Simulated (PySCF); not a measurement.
## C5H10OSi: NMR shielding calculation

System: C5H10OSi.
Method: GIAO PBE0/6-31G NMR shielding, non-relativistic, gas phase (PySCF 2.14.0).

The geometry comes from this level: GFN2-xTB. Figures and captions count atoms from 1; the log counts them from 0 in places.

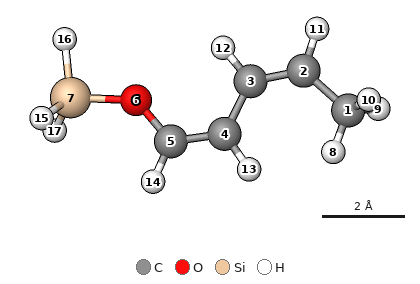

*The input geometry (ball-and-stick view, seen at a tilt; atoms are numbered from 1 in the order of the input).*

Bond lengths as drawn: C–C 1.33 to 1.49 Å, C–H 1.08 to 1.09 Å, C–O 1.35 Å, H–Si 1.45 to 1.47 Å and O–Si 1.62 Å.

Key numbers:

```csv
quantity,value
outcome,converged
total energy,−560.655869 hartree
HOMO,−5.55 eV
LUMO,0.13 eV
dipole moment,1.57 D
"isotropic shielding, C",65.7 to 185.7 ppm
"isotropic shielding, O",269.0 ppm
"isotropic shielding, Si",449.3 ppm
"isotropic shielding, H",25.8 to 31.3 ppm
hardware,"1 CPU thread, shared host"
wall time,13 s
peak memory,0.53 GiB
```

Remarks:

Settings chosen away from the usual ones: PBE0/6-31G.

Input:
```
{"job": {"kind": "nmr", "xc": "PBE0", "basis": "6-31G", "pop": true}, "charge": 0, "multiplicity": 1}
C     -3.230499     0.115799    -0.191721
C     -2.091272     0.975714     0.242000
C     -0.799287     0.645918     0.299032
C     -0.215640    -0.626539    -0.050052
C      1.093728    -0.886184     0.033312
O      1.993968     0.021940     0.454987
Si     3.606692    -0.020036     0.647287
H     -2.910566    -0.878703    -0.484858
H     -3.954054     0.024345     0.619016
H     -3.743150     0.580084    -1.034802
H     -2.379516     1.976771     0.537150
H     -0.086609     1.386401     0.637431
H     -0.858485    -1.419437    -0.397899
H      1.489529    -1.857621    -0.240679
H      4.274496    -0.303019    -0.626470
H      3.816447     1.334082     1.129957
H      3.987220    -1.057484     1.609677
```

The first line tells a small driver script what to run in PySCF; the rest is the geometry in Å.

Launched with:
```bash
OMP_NUM_THREADS=1 python <driver script> task.json out
```

What the program printed:
```
coarse grid: 14344 points
cycle   1  E = -560.6301643850  dE =  9.742e-01  |g| = 6.451e-01  |ddm| = 3.789e+00
cycle   2  E = -560.5357965372  dE =  9.437e-02  |g| = 9.531e-01  |ddm| = 1.851e+00
cycle   3  E = -560.7224411361  dE = -1.866e-01  |g| = 9.869e-02  |ddm| = 1.184e+00
cycle   4  E = -560.7242714156  dE = -1.830e-03  |g| = 4.366e-02  |ddm| = 1.569e-01
cycle   5  E = -560.7246978315  dE = -4.264e-04  |g| = 1.955e-02  |ddm| = 6.542e-02
cycle   6  E = -560.7248033172  dE = -1.055e-04  |g| = 1.683e-03  |ddm| = 2.119e-02
cycle   7  E = -560.7248038843  dE = -5.671e-07  |g| = 1.109e-03  |ddm| = 3.314e-03
final grid: 132896 points
cycle   8  E = -560.6558514787  dE = -1.456e-05  |g| = 8.365e-03  |ddm| = 2.188e-02
cycle   9  E = -560.6558376431  dE =  1.384e-05  |g| = 1.170e-02  |ddm| = 2.047e-02
cycle  10  E = -560.6558676971  dE = -3.005e-05  |g| = 1.967e-03  |ddm| = 1.340e-02
cycle  11  E = -560.6558686403  dE = -9.431e-07  |g| = 2.054e-04  |ddm| = 2.187e-03
cycle  12  E = -560.6558686493  dE = -8.988e-09  |g| = 1.004e-04  |ddm| = 3.157e-04
cycle  13  E = -560.6558686521  dE = -2.833e-09  |g| = 2.504e-05  |ddm| = 1.474e-04
cycle  14  E = -560.6558686523  dE = -1.601e-10  |g| = 9.284e-06  |ddm| = 3.699e-05
```

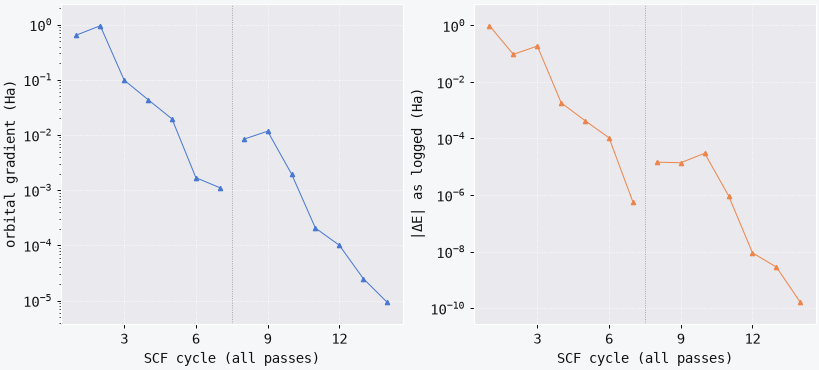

*Convergence of the self-consistent field: orbital gradient and size of the energy change against the SCF cycle. The dotted line marks the change from a coarse to the final integration grid.*

The first 7 cycles use a coarse grid, the final grid takes over at cycle 8, and the field converges after 14 cycles in all.

```
converged SCF energy = -560.6558686523

GIAO shielding tensors (ppm)
atom      isotropic    diamagn.    paramagn.     s11        s22        s33       span
  0 C      185.662     248.302     -62.640    169.866    189.663    197.457     27.591
  1 C       81.581     252.796    -171.214     -9.350     78.955    175.139    184.489
  2 C       81.948     256.130    -174.183    -20.205     82.437    183.610    203.815
  3 C       93.580     256.908    -163.329     -4.279    110.288    174.730    179.009
  4 C       65.656     251.766    -186.110    -15.256     88.436    123.787    139.042
  5 O      268.954     406.080    -137.126    143.822    281.365    381.674    237.852
  6 Si     449.264     880.801    -431.537    399.709    411.864    536.220    136.511
  7 H       30.981      30.559       0.422     25.917     31.925     35.100      9.183
  8 H       31.321      29.224       2.098     27.381     28.854     37.730     10.349
  9 H       31.323      29.388       1.935     27.376     28.863     37.729     10.353
 10 H       27.250      31.224      -3.974     24.262     27.823     29.665      5.403
 11 H       25.798      33.234      -7.436     21.722     24.348     31.324      9.602
 12 H       27.084      32.498      -5.414     24.286     25.658     31.309      7.022
 13 H       26.813      30.336      -3.523     23.069     27.564     29.805      6.737
 14 H       27.780      28.740      -0.960     23.726     26.224     33.391      9.664
 15 H       27.707      29.576      -1.869     22.921     26.875     33.326     10.405
 16 H       27.784      28.665      -0.881     23.727     26.229     33.396      9.669
```

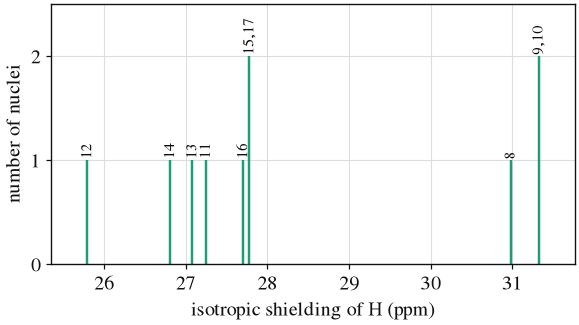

*Isotropic shieldings of the hydrogen nuclei in this fixed geometry, labelled by atom number; shielding grows to the right, so chemical shift grows to the left.*

The least shielded is H12 (25.8 ppm), the most shielded H10 (31.3 ppm).

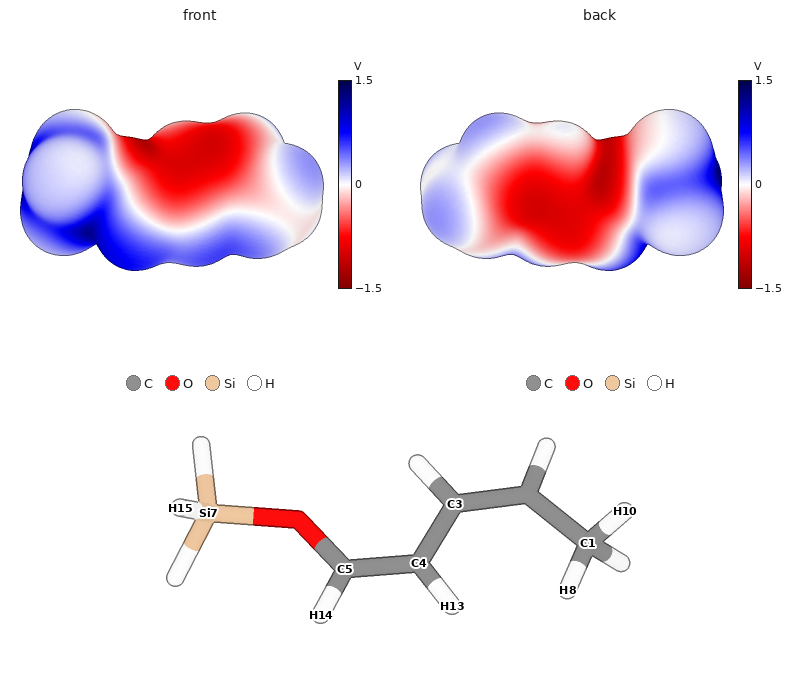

*The molecular electrostatic potential painted on the density surface at 0.001 e/bohr³, seen at a tilt and from behind; red is negative and blue positive. The bare structure is drawn below in the same view.*

Its dipole moment is 1.57 D.

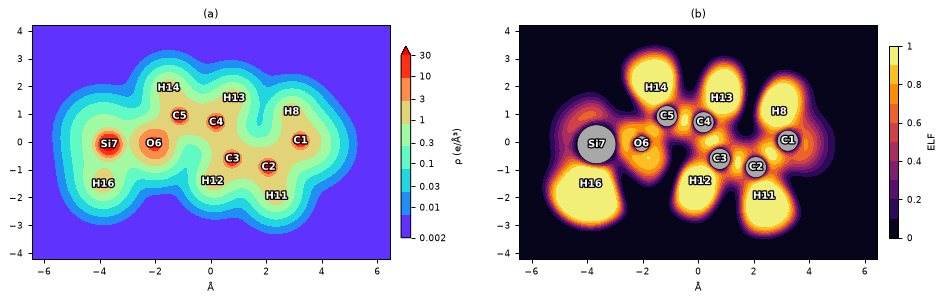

*(a) electron density; (b) ELF on the plane of atoms C3, C4 and H13. Grey discs, where drawn, cover atomic cores.*

Atoms in the plane: C, O, Si and H. C–C (1.33 Å): ρ at the midpoint is about 2.2 e/Å³; the ELF peaks at about 0.95 between the atoms; a double or triple bond. C–O (1.35 Å): ρ at the midpoint is about 2.1 e/Å³, with its minimum of 1.8 e/Å³ about 0.5 Å from C; the ELF peaks at about 0.85 between the atoms (a polar covalent bond). Si–O (1.62 Å): ρ at the midpoint is about 0.97 e/Å³; the ELF peaks at about 0.85 between the atoms. C–C (1.44 Å): ρ is about 1.8 e/Å³ halfway; the ELF peaks at about 0.95 between the atoms, which marks a shared electron pair.

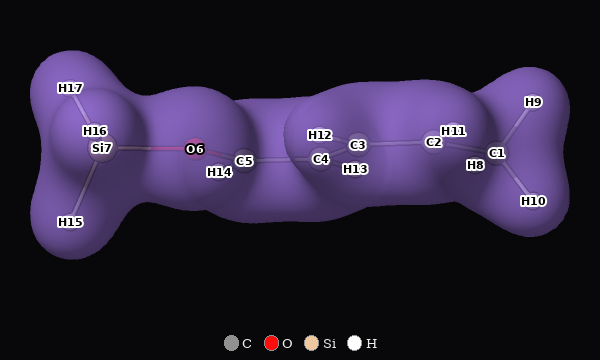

*Isosurface of the total electron density at 0.2 e/Å³ (purple), seen from the side.*

At this value the surface is in one piece. On the grid the lowest density along these lines, outside the cores, is 2.2 e/Å³ (C–C, 1.33 Å), 1.8 e/Å³ (C–O, 1.35 Å), 0.82 e/Å³ (Si–O, 1.62 Å) and 1.8 e/Å³ (C–H, 1.08 Å).

Hardware used: one thread of Arm Neoverse V2. The machine was shared with other jobs.
